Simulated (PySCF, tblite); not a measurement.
# C₃H₉BNSi₂−: geometry, infrared bands and NMR shifts

Wanted: the infrared bands and NMR shifts of C₃H₉BNSi₂− (`BC#C[Si@@H](C)[N-][SiH3]`), by calculation.

Programs: tblite 0.8.0 and PySCF 2.14.0, with density-fitted response routines of our own. Each step states its level of theory. These are calculated values for one molecule in the gas phase, unless marked as measured. Atoms are numbered from 0 throughout.

## Step 1: Starting geometry

16 atoms, charge -1, multiplicity 1; geometry from: force field or distance geometry start.

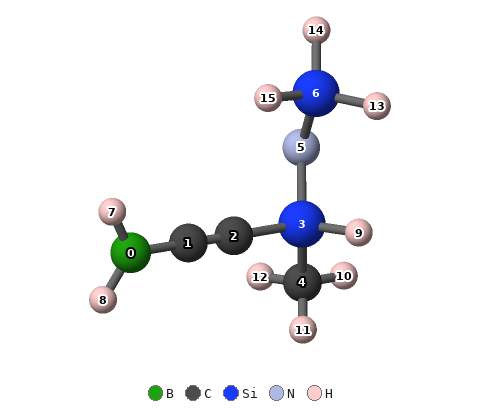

The starting geometry (boron green, carbon dark grey, silicon blue, nitrogen light blue, hydrogen pink), atoms numbered.

## Step 2: Optimising the geometry with GFN2-xTB

The job: settings as JSON, then the geometry in Å.

```
{"job": {"kind": "relax", "xc": "GFN2-xTB", "basis": "xTB"}, "charge": -1, "multiplicity": 1}
B      3.231600    -1.270600    -1.217300
C      1.967600    -0.584600    -0.655600
C      0.998100    -0.060600    -0.194400
Si    -0.498100     0.748800     0.468000
C     -0.403200     2.574800     0.159600
N     -1.966100     0.077900    -0.320200
Si    -2.196000    -1.594800     0.265600
H      3.209300    -2.415800    -1.467700
H      4.182400    -0.625500    -1.474400
H     -0.567400     0.518100     1.933900
H     -1.308300     3.069600     0.562400
H      0.499100     2.988700     0.643000
H     -0.352600     2.758100    -0.931100
H     -2.365100    -1.596500     1.727600
H     -3.403100    -2.157500    -0.353900
H     -1.035800    -2.421200    -0.079700
```

Run with:

```sh
$ OMP_NUM_THREADS=1 python probes_run.py task.json out
```

The driver reads the jobs from task.json and runs them one after another.

Log:

```text
step      E/eV     max force
  0    -510.51812    4.368
  1    -510.87630    5.231
  2    -510.99436    2.373
  3    -511.09241    0.473
  4    -511.10551    0.363
  5    -511.13635    0.441
  6    -511.14917    0.352
  7    -511.16095    0.253
  8    -511.17130    0.352
  9    -511.18495    0.520
 10    -511.19538    0.475
 11    -511.20370    0.302
 12    -511.21137    0.232
 13    -511.22077    0.375
 14    -511.23275    0.390
 15    -511.24482    0.307
 16    -511.25428    0.208
 17    -511.26185    0.179
 18    -511.26887    0.256
 19    -511.27494    0.237
 20    -511.28013    0.193
 21    -511.28502    0.175
 22    -511.29032    0.296
 23    -511.29660    0.373
 24    -511.30289    0.312
 25    -511.30716    0.155
 26    -511.30978    0.172
 27    -511.31244    0.156
 28    -511.31571    0.163
 29    -511.31943    0.149
 30    -511.32292    0.124
 31    -511.32554    0.124
 32    -511.32740    0.120
 33    -511.32924    0.106
 34    -511.33133    0.113
 35    -511.33353    0.127
 36    -511.33576    0.161
 37    -511.33778    0.148
 38    -511.33935    0.095
 39    -511.34052    0.084
 40    -511.34133    0.064
 41    -511.34188    0.054
 42    -511.34228    0.054
 43    -511.34282    0.071
 44    -511.34341    0.072
 45    -511.34402    0.065
 46    -511.34452    0.053
 47    -511.34492    0.051
 48    -511.34531    0.052
 49    -511.34570    0.049
 50    -511.34604    0.040
 51    -511.34633    0.035
 52    -511.34659    0.036
 53    -511.34685    0.037
 54    -511.34715    0.046
 55    -511.34752    0.064
 56    -511.34800    0.069
 57    -511.34860    0.052
 58    -511.34932    0.070
 59    -511.35019    0.070
 60    -511.35118    0.108
 61    -511.35221    0.124
 62    -511.35307    0.084
 63    -511.35365    0.058
 64    -511.35407    0.051
 65    -511.35449    0.077
 66    -511.35507    0.088
 67    -511.35583    0.088
 68    -511.35717    0.085
 69    -511.35798    0.084
 70    -511.35966    0.095
 71    -511.36135    0.089
 72    -511.36121    0.250
 73    -511.36367    0.094
 74    -511.36440    0.072
 75    -511.36521    0.112
 76    -511.36587    0.079
 77    -511.36669    0.084
 78    -511.36836    0.059
 79    -511.36924    0.068
 80    -511.36965    0.046
 81    -511.36994    0.041
 82    -511.37057    0.048
 83    -511.37074    0.040
 84    -511.37095    0.035
 85    -511.37106    0.033
 86    -511.37124    0.036
 87    -511.37137    0.034
 88    -511.37147    0.023
 89    -511.37155    0.018
 90    -511.37166    0.026
 91    -511.37178    0.033
 92    -511.37192    0.030
 93    -511.37203    0.026
 94    -511.37215    0.026
 95    -511.37229    0.034
 96    -511.37240    0.038
 97    -511.37249    0.027
 98    -511.37255    0.018
 99    -511.37260    0.019
100    -511.37267    0.022
101    -511.37281    0.030
102    -511.37296    0.026
103    -511.37306    0.019
104    -511.37312    0.017
105    -511.37318    0.028
106    -511.37322    0.026
107    -511.37329    0.029
108    -511.37339    0.025
109    -511.37348    0.022
110    -511.37355    0.019
111    -511.37362    0.017
112    -511.37366    0.023
113    -511.37370    0.020
114    -511.37372    0.025
115    -511.37375    0.011
116    -511.37376    0.011
117    -511.37378    0.011
118    -511.37380    0.010
```

Hardware: 1 thread of Intel Xeon at 2.50GHz, shared host.

The steps of the relaxation: (not every step is listed)

```csv
step,energy from step 0 (eV),largest force (eV/Å)
0,0.0000,4.3680
1,-0.3582,5.2315
2,-0.4762,2.3726
3,-0.5743,0.4731
4,-0.5874,0.3632
5,-0.6182,0.4410
6,-0.6311,0.3521
7,-0.6428,0.2528
8,-0.6532,0.3525
18,-0.7507,0.2560
28,-0.7976,0.1632
38,-0.8212,0.0951
48,-0.8272,0.0519
58,-0.8312,0.0695
68,-0.8390,0.0846
78,-0.8502,0.0594
88,-0.8533,0.0234
98,-0.8544,0.0184
108,-0.8553,0.0248
113,-0.8556,0.0197
114,-0.8556,0.0246
115,-0.8556,0.0107
116,-0.8556,0.0112
117,-0.8557,0.0110
118,-0.8557,0.0099
```

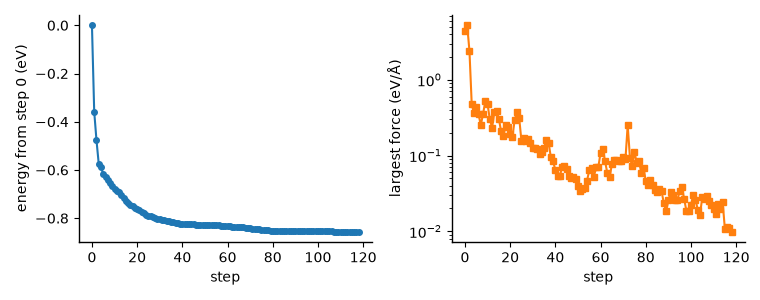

Energy and largest force along the relaxation.

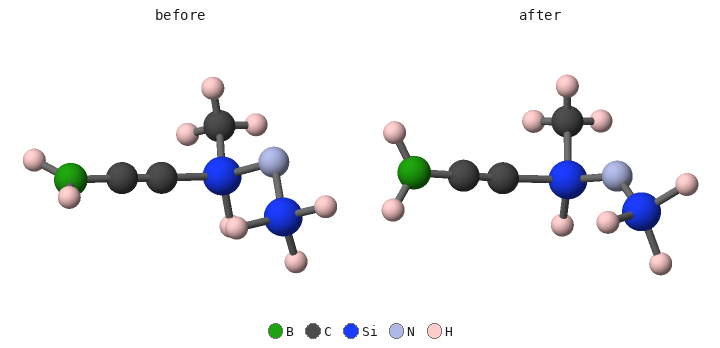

The geometry before (left) and after (right).

Distances of close pairs at the start and the end, largest changes first:

```csv
bond,before (Å),after (Å),change (Å)
Si3–N5,1.796,1.666,-0.130
N5–Si6,1.787,1.674,-0.113
B0–C1,1.544,1.483,-0.061
Si3–C4,1.854,1.909,+0.055
C2–Si3,1.826,1.879,+0.054
C1–C2,1.195,1.221,+0.026
Si6–H15,1.466,1.491,+0.025
Si6–H13,1.472,1.496,+0.024
```

The end geometry stands in the next job.

## Step 3: Vibrational analysis with GFN2-xTB

The job: settings as JSON, then the geometry in Å.

```
{"job": {"kind": "ir", "xc": "GFN2-xTB", "basis": "xTB"}, "charge": -1, "multiplicity": 1}
B      3.375734    -1.110492    -1.218430
C      2.167420    -0.527753    -0.586428
C      1.211434    -0.002952    -0.037618
Si    -0.400109     0.673006     0.653840
C     -0.395966     2.494483     0.081567
N     -1.780659    -0.089835     0.116687
Si    -2.452923    -1.619116     0.229572
H      3.965603    -1.991620    -0.699392
H      3.786548    -0.683047    -2.239564
H     -0.079138     0.724615     2.120233
H     -1.209152     3.048383     0.542658
H      0.535609     2.991884     0.345490
H     -0.517511     2.568569    -0.994949
H     -2.812800    -2.098058     1.599962
H     -3.733693    -1.610334    -0.523576
H     -1.667996    -2.758790    -0.324318
```

Log:

```text
mode    cm-1     km/mol
  1      30.8      0.19
  2      46.1      0.91
  3      80.8      0.12
  4      88.2      0.46
  5      93.7      0.28
  6     103.7      0.95
  7     111.0      5.27
  8     188.7      1.12
  9     204.4     16.58
 10     242.9     10.17
 11     311.2     14.73
 12     341.5     13.51
 13     492.8     25.41
 14     561.8    116.94
 15     592.7    106.67
 16     667.7     76.60
 17     681.0     66.72
 18     716.7    201.68
 19     755.5     91.88
 20     807.1    101.43
 21     818.9     58.25
 22     826.5    301.73
 23     831.2    452.55
 24     831.9     29.89
 25     859.7    168.39
 26     894.4    407.43
 27    1036.1      5.05
 28    1222.5    205.84
 29    1272.7    685.72
 30    1373.8      0.91
 31    1528.5      3.48
 32    1534.0      2.51
 33    1881.5    178.34
 34    1905.9   1171.21
 35    1958.6    553.37
 36    2024.1    569.08
 37    2185.8    172.40
 38    2530.2    268.31
 39    2532.7    409.55
 40    2997.6     96.96
 41    3022.3    102.95
 42    3034.6     49.50
```

Hardware: 1 thread of Intel Xeon at 2.50GHz, shared host.

The strongest bands and the atoms that carry them (share of the mass-weighted mode):

```csv
cm⁻¹,km/mol,atoms
826,301.7,"H14 45 %, H15 16 %, H13 14 %"
831,452.6,"H11 24 %, H12 19 %, C4 11 %"
894,407.4,"H13 26 %, H15 25 %, Si6 18 %, H14 12 %"
1273,685.7,"N5 78 %, Si3 12 %"
1906,1171.2,"H13 61 %, H9 18 %, H15 17 %"
1959,553.4,"H15 62 %, H14 22 %, H13 12 %"
2024,569.1,"H14 74 %, H15 16 %"
2533,409.6,"H7 79 %, H8 16 %"
```

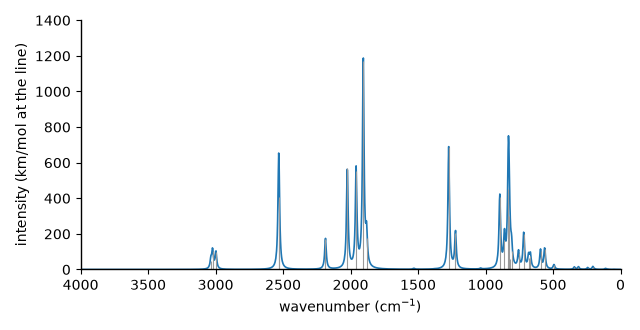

The infrared spectrum from these modes, unscaled. Lines are broadened to a width of 14 cm⁻¹ (Lorentzian).

## Step 4: NMR shieldings: PBE0/pcSseg-1

The job, as its differences from that of step 3:

```diff
@@ -1,2 +1,2 @@
-{"job": {"kind": "ir", "xc": "GFN2-xTB", "basis": "xTB"}, "charge": -1, "multiplicity": 1}
+{"job": {"kind": "nmr", "xc": "PBE0", "basis": "pcSseg-1"}, "charge": -1, "multiplicity": 1}
 B      3.375734    -1.110492    -1.218430
```

Method: GIAO PBE0/pcSseg-1 NMR shielding, non-relativistic, gas phase.

Log:

```text
coarse grid: 14240 points
cycle   1  E = -777.5964297692  dE =  3.788e-01  |g| = 7.930e-01  |ddm| = 3.683e+00
cycle   2  E = -775.9423452239  dE =  1.654e+00  |g| = 2.076e+00  |ddm| = 3.481e+00
cycle   3  E = -777.6804358526  dE = -1.738e+00  |g| = 4.821e-01  |ddm| = 3.105e+00
cycle   4  E = -777.7512744483  dE = -7.084e-02  |g| = 1.964e-01  |ddm| = 5.998e-01
cycle   5  E = -777.7544715841  dE = -3.197e-03  |g| = 1.619e-01  |ddm| = 2.675e-01
cycle   6  E = -777.7610361691  dE = -6.565e-03  |g| = 4.734e-02  |ddm| = 1.528e-01
cycle   7  E = -777.7616757992  dE = -6.396e-04  |g| = 7.247e-03  |ddm| = 4.632e-02
cycle   8  E = -777.7616898449  dE = -1.405e-05  |g| = 1.902e-03  |ddm| = 8.561e-03
cycle   9  E = -777.7616908454  dE = -1.001e-06  |g| = 7.342e-04  |ddm| = 2.796e-03
final grid: 128024 points
cycle  10  E = -777.8007296598  dE = -2.522e-05  |g| = 5.916e-03  |ddm| = 2.578e-02
cycle  11  E = -777.8007237470  dE =  5.913e-06  |g| = 7.856e-03  |ddm| = 1.569e-02
cycle  12  E = -777.8007379397  dE = -1.419e-05  |g| = 1.897e-03  |ddm| = 9.817e-03
cycle  13  E = -777.8007388276  dE = -8.878e-07  |g| = 3.457e-04  |ddm| = 2.382e-03
cycle  14  E = -777.8007388567  dE = -2.912e-08  |g| = 4.915e-05  |ddm| = 3.759e-04
cycle  15  E = -777.8007388575  dE = -8.411e-10  |g| = 2.295e-05  |ddm| = 7.740e-05
converged SCF energy = -777.8007388575

GIAO shielding tensors (ppm)
atom      isotropic    diamagn.    paramagn.     s11        s22        s33       span
  0 B       42.448     195.585    -153.136    -14.205      1.996    139.554    153.759
  1 C       61.099     259.447    -198.348    -36.847    -22.554    242.697    279.544
  2 C       -8.378     269.937    -278.315    -65.244    -30.908     71.019    136.264
  3 Si     422.749     880.231    -457.481    354.576    386.058    527.614    173.038
  4 C      180.241     253.322     -73.081    168.558    180.501    191.665     23.107
  5 N      226.153     326.968    -100.815    125.320    259.771    293.368    168.048
  6 Si     436.123     878.900    -442.777    379.242    389.360    539.767    160.525
  7 H       25.395      30.944      -5.549     21.536     27.079     27.570      6.034
  8 H       25.399      31.069      -5.670     21.461     27.232     27.504      6.043
  9 H       26.026      29.487      -3.461     23.060     24.079     30.938      7.879
 10 H       31.808      30.179       1.629     28.267     29.523     37.634      9.368
 11 H       32.316      31.235       1.082     28.541     29.816     38.592     10.051
 12 H       31.567      32.073      -0.506     28.513     29.513     36.676      8.162
 13 H       26.344      28.862      -2.518     23.064     23.863     32.106      9.042
 14 H       26.626      29.098      -2.472     23.093     24.430     32.355      9.262
 15 H       26.427      30.128      -3.701     22.829     24.619     31.831      9.002
```

It took 2 min on 1 thread of Intel Xeon at 2.50GHz, shared host; peak memory 0.82 GiB.

Shifts follow as δ = σ(reference) − σ, with reference shieldings (ppm) from runs at the same level and on the same kind of geometry: 1H TMS 31.72, 13C TMS 186.9, 29Si TMS 349.2, 15N NH3 267.7, 11B BF3·OEt2 100.1. The references are single molecules in the gas phase, so shifts against H2O, NH3, PH3, H3PO4 or CFCl3 are not on the usual liquid scales and can be off by tens of ppm. Atoms listed in one row are averaged.

```csv
atoms,environment,σ (ppm),δ (ppm)
C2,alkyne carbon,-8.4,195.3
C1,alkyne carbon,61.1,125.8
C4,methyl carbon bonded to Si,180.2,6.7
"H7, H8",hydrogen on a boron bonded to C,25.40,6.32
H9,"hydrogen on a silicon bonded to 2 C, N",26.03,5.69
"H13, H14, H15",hydrogen on a silicon bonded to N,26.47,5.25
"H10, H11, H12",hydrogen on a methyl carbon bonded to Si,31.90,-0.18
B0,"boron bonded to C, 2 H",42.4,57.6
Si3,"silicon bonded to 2 C, N, H",422.7,-73.6
Si6,"silicon bonded to N, 3 H",436.1,-87.0
N5,nitrogen bonded to 2 Si,226.2,41.6
```

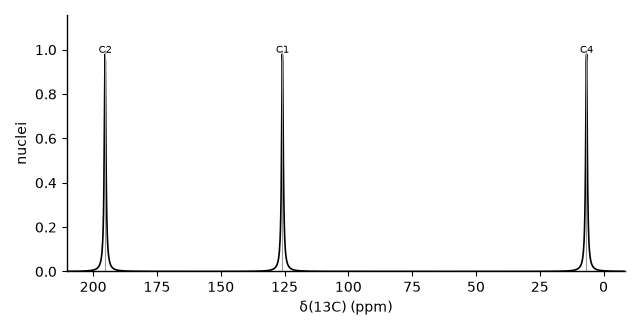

13C lines at the computed shifts, without couplings. Lines are broadened to a width of 0.75 ppm (Lorentzian).

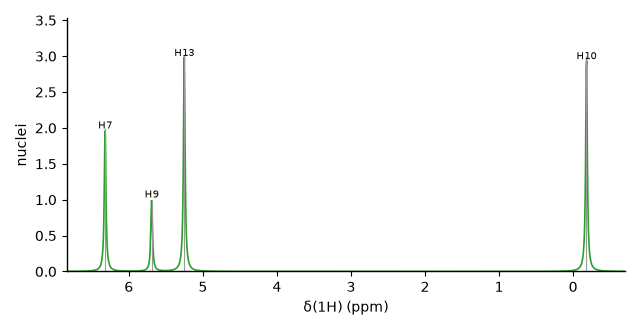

1H lines at the computed shifts, without couplings. Lines are broadened to a width of 0.03 ppm (Lorentzian).

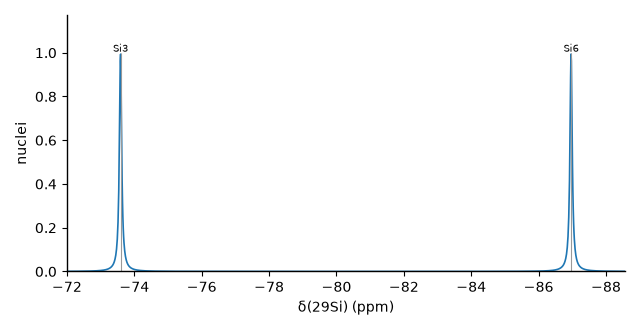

29Si lines at the computed shifts, without couplings. Lines are broadened to a width of 0.08 ppm (Lorentzian).

The run also stored atomic charges by several schemes (e):

```csv
atoms,Mulliken,IAO,Hirshfeld,ESP fit
B0,0.11,-0.05,0.09,0.33
C1,-0.24,-0.18,-0.16,-0.17
C2,-0.25,-0.26,-0.11,-0.34
Si3,0.88,1.01,0.30,1.05
C4,-0.61,-0.73,-0.24,-0.80
N5,-0.86,-1.07,-0.49,-0.91
Si6,0.61,0.72,0.21,0.60
```

ESP fit charges:

B0 0.33; C1 -0.17; C2 -0.34; Si3 1.05; C4 -0.80; N5 -0.91; Si6 0.60; H7 -0.16; H8 -0.15; H9 -0.29; H10 0.15; H11 0.15; H12 0.17; H13 -0.23; H14 -0.20; H15 -0.20

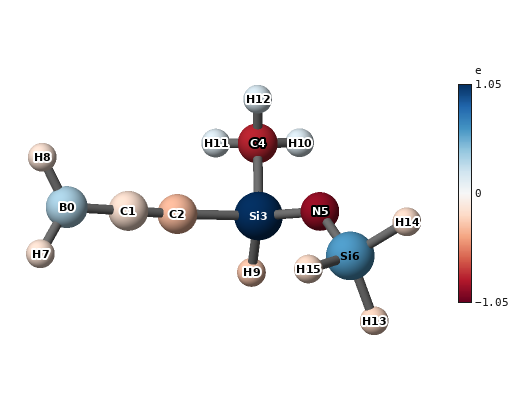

ESP fit charges, as colours on the atoms.

Mayer bond orders: B0–C1 1.28, C1–C2 2.38, C2–Si3 0.76, Si3–C4 0.86, Si3–N5 1.45, N5–Si6 1.29.

## Step 5: Results

```
                                                              quantity                        value
                             strongest single infrared mode (GFN2-xTB)       1906 cm⁻¹, 1171 km/mol
                                          zero-point energy (GFN2-xTB)                63.2 kcal/mol
                                13C shifts against TMS (PBE0/pcSseg-1)        195.3, 125.8, 6.7 ppm
1H shifts against TMS (PBE0/pcSseg-1, means over atoms taken as alike)  6.32, 5.69, 5.25, -0.18 ppm
                           11B shifts against BF3·OEt2 (PBE0/pcSseg-1)                     57.6 ppm
                               29Si shifts against TMS (PBE0/pcSseg-1)             -73.6, -87.0 ppm
                                15N shifts against NH3 (PBE0/pcSseg-1)                     41.6 ppm
```

What this shows: Relaxing lowered the energy by 0.856 eV in 118 steps; the close pair that moved most is Si3–N5, from 1.796 to 1.666 Å. All 42 modes are real, so the xTB geometry is a minimum. The strongest single mode, at 1906 cm⁻¹, moves mainly H13. Unscaled tight-binding wavenumbers are off by several per cent, some by more. Its intensities can rank the bands wrongly. At PBE0/pcSseg-1: The largest span, 280 ppm, is at C1, where the paramagnetic term is -198 ppm.
